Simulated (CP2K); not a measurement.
# CH3Al (SMILES C[Al]): B3LYP/6-31G(d) (spherical functions)

Aim: the vertical ionisation energy of CH3Al at B3LYP/6-31G* (spherical functions), from 2 runs. 

The results are computed with CP2K 2026.2.

6 further runs of the same task are left out: 6 set aside as unsound or not needed.

## Step 1: The structure to begin with

CH3Al has 5 atoms, charge 0, and is taken as a singlet. As SMILES, `C[Al]`. Geometry: relaxed at PBE0-D4/def2-TZVP.

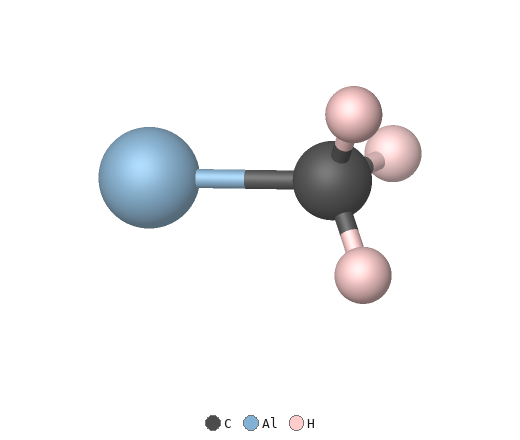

The structure, seen from a chosen angle (carbon dark grey, aluminium light blue, hydrogen pink).

## Step 2: A single-point energy at B3LYP/6-31G(d) (spherical functions)

Contents of job.inp:

```
&GLOBAL
  PROJECT_NAME job
  RUN_TYPE ENERGY
  PRINT_LEVEL MEDIUM
&END GLOBAL

&FORCE_EVAL
  METHOD QS
  &DFT
    BASIS_SET_FILE_NAME ./6_31gs.basis
    POTENTIAL_FILE_NAME POTENTIAL
    CHARGE 0
    MULTIPLICITY 1
    &QS
      METHOD GAPW
      EPS_DEFAULT 1.0E-10
    &END QS
    &MGRID
      CUTOFF 280
      REL_CUTOFF 50
      NGRIDS 4
    &END MGRID
    &POISSON
      PERIODIC NONE
      POISSON_SOLVER MULTIPOLE
    &END POISSON
    &SCF
      SCF_GUESS ATOMIC
      EPS_SCF 1.0E-07
      MAX_SCF 80
      ADDED_MOS 5
      &DIAGONALIZATION
        ALGORITHM STANDARD
      &END DIAGONALIZATION
      &MIXING
        METHOD DIRECT_P_MIXING
        ALPHA 0.4
      &END MIXING
    &END SCF
    &XC
      &XC_FUNCTIONAL
        &HYB_GGA_XC_B3LYP
        &END HYB_GGA_XC_B3LYP
      &END XC_FUNCTIONAL
      &HF
        FRACTION 0.2
        &SCREENING
          EPS_SCHWARZ 1.0E-10
          SCREEN_ON_INITIAL_P F
        &END SCREENING
        &INTERACTION_POTENTIAL
          POTENTIAL_TYPE COULOMB
        &END INTERACTION_POTENTIAL
        &MEMORY
          MAX_MEMORY 1050
        &END MEMORY
      &END HF
    &END XC
    &PRINT
      &MOMENTS
        PERIODIC F
        REFERENCE COM
        MAX_MOMENT 1
      &END MOMENTS
      &MO ON
        ENERGIES T
        OCCUPATION_NUMBERS T
        NDIGITS 6
        &EACH
          QS_SCF 0
        &END EACH
        ADD_LAST NUMERIC
      &END MO
      &LOWDIN ON
      &END LOWDIN
      &HIRSHFELD OFF
      &END HIRSHFELD
    &END PRINT
  &END DFT
  &SUBSYS
    &CELL
      ABC [angstrom] 9.6 8.8 8.8
      PERIODIC NONE
    &END CELL
    &COORD
      UNIT bohr
      C     -0.2479699    -0.1086781     0.1020452
      Al     2.9719534     1.3024748    -1.2230874
      H     -0.4360354    -2.1305906    -0.3245983
      H     -0.3875828     0.0942784     2.1623569
      H     -1.9003653     0.8425155    -0.7167164
    &END COORD
    &TOPOLOGY
      &CENTER_COORDINATES
      &END CENTER_COORDINATES
    &END TOPOLOGY
    &KIND C
      BASIS_SET 6-31Gs
      POTENTIAL ALL
      LEBEDEV_GRID 194
      RADIAL_GRID 100
    &END KIND
    &KIND Al
      BASIS_SET 6-31Gs
      POTENTIAL ALL
      LEBEDEV_GRID 194
      RADIAL_GRID 100
    &END KIND
    &KIND H
      BASIS_SET 6-31Gs
      POTENTIAL ALL
      LEBEDEV_GRID 194
      RADIAL_GRID 100
    &END KIND
  &END SUBSYS
&END FORCE_EVAL
```

The run is started by

```sh
$ OMP_NUM_THREADS=1 cp2k.psmp -i job.inp -o job.out
```

The log of the run, shortened:

```text
CP2K| version string:                                       CP2K version 2026.2
[...]
 GLOBAL| Method name                                                        CP2K
[...]
 GLOBAL| Run type                                                         ENERGY
[...]
 DFT| Spin restricted Kohn-Sham (RKS) calculation                            RKS
 DFT| Multiplicity                                                             1
[...]
 DFT| Charge                                                                   0
[...]
 FUNCTIONAL| HYB_GGA_XC_B3LYP:
[...]
 QS| Method:                                                                GAPW
[...]
 QS| Density cutoff [a.u.]:                                                140.0
[...]
 QS| Relative density cutoff [a.u.]:                                        25.0
[...]
                             - Atoms:                                          5
[...]
                             - Spherical basis functions:                     38
[...]
 Number of electrons:                                                         22
[...]
     1 P_Mix/Diag. 0.40E+00    2.9     0.45477936      -282.3632013660 -2.82E+02
[...]
    14 DIIS/Diag.  0.59E-08    1.7     7.2269E-09      -282.3108311209 -9.09E-13
  *** SCF run converged in    14 steps ***
[...]
  Overlap energy of the core charge distribution:               0.00000213865325
  Self energy of the core charge distribution:               -139.28643473962694
  Core Hamiltonian energy:                                   -138.81799068310232
  Hartree energy:                                              41.80910129119926
  Exchange-correlation energy:                                 -6.23746989240557
  Hartree-Fock Exchange energy:                                -4.87054975263999
[...]
                     Mulliken Population Analysis
 #  Atom  Element  Kind  Atomic population                           Net charge
       1     C        1          6.745864                             -0.745864
       2     Al       2         12.728308                              0.271692
       3     H        3          0.842788                              0.157212
       4     H        3          0.842852                              0.157148
       5     H        3          0.840188                              0.159812
 # Total charge                             22.000000                 -0.000000
[...]
  Dipole moment [Debye]
    X= -0.8999916E+00 Y= -0.4061659E+00 Z=  0.3821267E+00  Total=      1.0587618
 ENERGY| Total FORCE_EVAL ( QS ) energy [hartree]           -282.310831120904083
[...]
```

It took 28 s on 1 thread of Intel Xeon at 2.70GHz, shared host; peak memory 0.5 GiB.

## Step 3: The doublet cation at the same level

Contents of run.inp:

```
&FORCE_EVAL
  METHOD Quickstep
  &DFT
    BASIS_SET_FILE_NAME ./6_31gs.basis
    POTENTIAL_FILE_NAME POTENTIAL
    CHARGE 1
    MULTIPLICITY 2
    UNRESTRICTED_KOHN_SHAM T
    &QS
      METHOD GAPW
      EPS_DEFAULT 1.0E-10
    &END QS
    &MGRID
      CUTOFF 280
      REL_CUTOFF 50
      NGRIDS 4
    &END MGRID
    &POISSON
      PERIODIC NONE
      POISSON_SOLVER MULTIPOLE
    &END POISSON
    &SCF
      SCF_GUESS ATOMIC
      EPS_SCF 1.0E-07
      MAX_SCF 60
      ADDED_MOS 3
      &DIAGONALIZATION
        ALGORITHM STANDARD
      &END DIAGONALIZATION
      &MIXING
        METHOD DIRECT_P_MIXING
        ALPHA 0.4
      &END MIXING
    &END SCF
    &XC
      &XC_FUNCTIONAL
        &HYB_GGA_XC_B3LYP
        &END HYB_GGA_XC_B3LYP
      &END XC_FUNCTIONAL
      &HF
        FRACTION 0.2
        &SCREENING
          EPS_SCHWARZ 1.0E-10
        &END SCREENING
        &MEMORY
          MAX_MEMORY 1050
        &END MEMORY
      &END HF
    &END XC
    &PRINT
      &MOMENTS
        PERIODIC F
        REFERENCE COM
        MAX_MOMENT 1
      &END MOMENTS
      &MO ON
        ENERGIES T
        OCCUPATION_NUMBERS T
        NDIGITS 6
        &EACH
          QS_SCF 0
        &END EACH
        ADD_LAST NUMERIC
      &END MO
      &LOWDIN ON
      &END LOWDIN
      &HIRSHFELD OFF
      &END HIRSHFELD
    &END PRINT
  &END DFT
  &SUBSYS
    &CELL
      ABC 9.6 8.8 8.8
      PERIODIC NONE
    &END CELL
    &COORD
      UNIT bohr
      C     -0.2479699    -0.1086781     0.1020452
      Al     2.9719534     1.3024748    -1.2230874
      H     -0.4360354    -2.1305906    -0.3245983
      H     -0.3875828     0.0942784     2.1623569
      H     -1.9003653     0.8425155    -0.7167164
    &END COORD
    &TOPOLOGY
      &CENTER_COORDINATES
      &END CENTER_COORDINATES
    &END TOPOLOGY
    &KIND C
      BASIS_SET 6-31Gs
      POTENTIAL ALL
      LEBEDEV_GRID 194
      RADIAL_GRID 100
    &END KIND
    &KIND Al
      BASIS_SET 6-31Gs
      POTENTIAL ALL
      LEBEDEV_GRID 194
      RADIAL_GRID 100
    &END KIND
    &KIND H
      BASIS_SET 6-31Gs
      POTENTIAL ALL
      LEBEDEV_GRID 194
      RADIAL_GRID 100
    &END KIND
  &END SUBSYS
&END FORCE_EVAL

&GLOBAL
  PROJECT run
  RUN_TYPE ENERGY
  PRINT_LEVEL MEDIUM
&END GLOBAL
```

The run is started by

```sh
$ OMP_NUM_THREADS=1 cp2k.psmp run.inp > run.out
```

The log of the run, shortened:

```text
CP2K| version string:                                       CP2K version 2026.2
[...]
 GLOBAL| Method name                                                        CP2K
[...]
 GLOBAL| Run type                                                         ENERGY
[...]
 DFT| Spin unrestricted (spin-polarized) Kohn-Sham calculation               UKS
 DFT| Multiplicity                                                             2
[...]
 DFT| Charge                                                                   1
[...]
 FUNCTIONAL| HYB_GGA_XC_B3LYP:
[...]
 QS| Method:                                                                GAPW
[...]
 QS| Density cutoff [a.u.]:                                                140.0
[...]
 QS| Relative density cutoff [a.u.]:                                        25.0
[...]
                             - Atoms:                                          5
[...]
                             - Spherical basis functions:                     38
[...]
 Number of electrons:                                                         11
[...]
     1 P_Mix/Diag. 0.40E+00    5.2     0.48241495      -274.6492512535 -2.75E+02
[...]
    16 DIIS/Diag.  0.93E-07    3.4     0.00000009      -282.0288631727  1.25E-12
  *** SCF run converged in    16 steps ***
[...]
  Overlap energy of the core charge distribution:               0.00000213865325
  Self energy of the core charge distribution:               -139.28643473962694
  Core Hamiltonian energy:                                   -139.07002795479002
  Hartree energy:                                              42.14104332448688
  Exchange-correlation energy:                                 -6.02779754861679
  Hartree-Fock Exchange energy:                                -4.82425628407957
[...]
  Ideal and single determinant S**2 :                    0.750000       0.756446
[...]
  Dipole moment [Debye]
    X=  0.1230839E+01 Y=  0.5344188E+00 Z= -0.5021028E+00  Total=      1.4327157
 ENERGY| Total FORCE_EVAL ( QS ) energy [hartree]           -282.028863172677006
[...]
```

Run time: 66 s. Hardware: 1 thread of Intel Xeon at 2.70GHz, shared host; peak memory 0.59 GiB.

## Step 4: Results

Level: B3LYP/6-31G* (spherical functions).

| quantity | value |
| --- | --- |
| singlet CH3Al: total energy | -282.31083 Eh |
| singlet CH3Al: dipole moment | 1.06 D |
| singlet CH3Al: HOMO energy | -5.23 eV |
| singlet CH3Al: LUMO energy | -1.41 eV |
| singlet CH3Al: HOMO–LUMO gap | 3.83 eV |
| doublet cation: total energy | -282.02886 Eh |
| doublet cation: HOMO energy (highest over α and β) | -12.94 eV |
| doublet cation: LUMO energy (lowest over α and β) | -10.10 eV |
| doublet cation: ⟨S²⟩ | 0.756 |
| vertical ionisation energy (to the doublet cation) | 7.673 eV |

In words: Removing an electron at fixed nuclei costs 7.67 eV (740 kJ/mol). The negative HOMO energy of the first species, 5.23 eV, lies 2.44 eV below that difference.
